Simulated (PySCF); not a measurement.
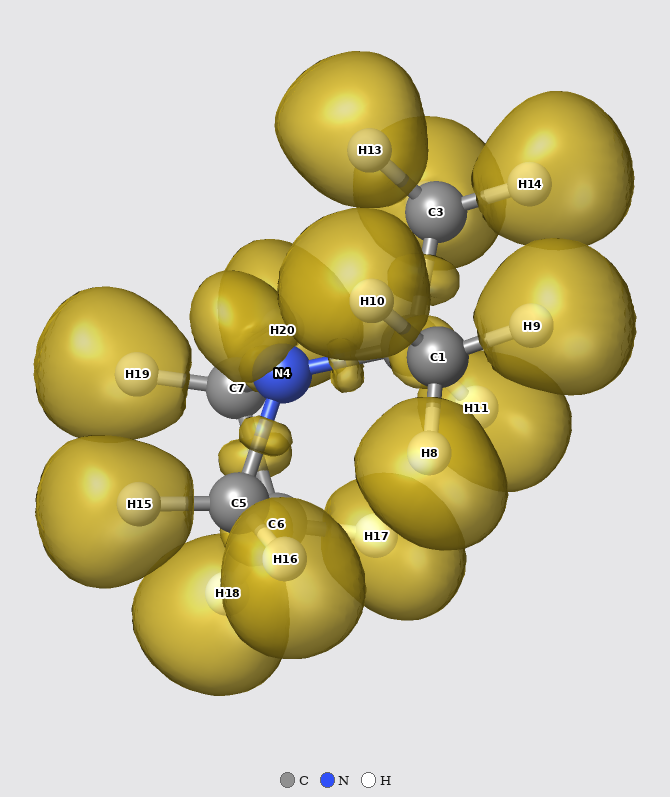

Figure. C6H13N. Isosurface of the ELF at 0.85 (yellow), seen at an oblique angle. Only the valence region is drawn (cores and ρ < 0.01 e/Å³ removed).

Geometry: GFN2-xTB, coordinate held.

These are results of PySCF 2.14.0, PBE0/pcSseg-1, SCF density, in a benzene solvent model, non-relativistic, not measurements.

Input

```
{"job": {"kind": "nmr", "xc": "PBE0", "basis": "pcSseg-1", "solvent": "benzene", "every": 1, "pop": false}, "charge": 0, "multiplicity": 1}
C      1.540306     1.385292    -0.219900
C      0.747815     0.224985     0.384661
C      1.700809    -0.913761     0.749068
N     -0.177569    -0.255603    -0.613134
C     -1.350717     0.574158    -0.966672
C     -2.091882    -0.068074     0.202857
C     -1.242199    -1.270135    -0.190571
H      0.901949     2.245097    -0.405570
H      2.333556     1.688798     0.458599
H      1.979807     1.071020    -1.162666
H      0.260350     0.583123     1.312635
H      1.180483    -1.711131     1.272866
H      2.138155    -1.322702    -0.157649
H      2.495270    -0.544315     1.392518
H     -1.727379     0.271669    -1.940877
H     -1.197020     1.656290    -0.950144
H     -1.797480     0.351787     1.157094
H     -3.180332    -0.157264     0.158569
H     -1.590757    -1.791481    -1.075484
H     -0.945154    -1.978815     0.582805
```

Run with:

```sh
OMP_NUM_THREADS=1 python ens_run.py task.json out
```

Where are the electrons localised?

The surface consists of four regions between bonded C–C atoms (shared pairs), three regions between bonded C–N atoms (shared pairs), 13 regions around hydrogen nuclei and one lobe on N, pointing away from the bonds (lone pairs).

Values along some short contacts:
C–N (1.44 Å): the ELF peaks at about 0.90 between the atoms, as expected for a covalent bond. C–C (1.52 Å): the ELF peaks at about 0.95 between the atoms; a shared electron pair.

The PBE0/pcSseg-1 NMR shielding run behind this (20 atoms in its input) took 72 s (wall time) on one thread of AMD EPYC 7571, with a peak memory of 1 GiB. The host was shared, so the time is rough.
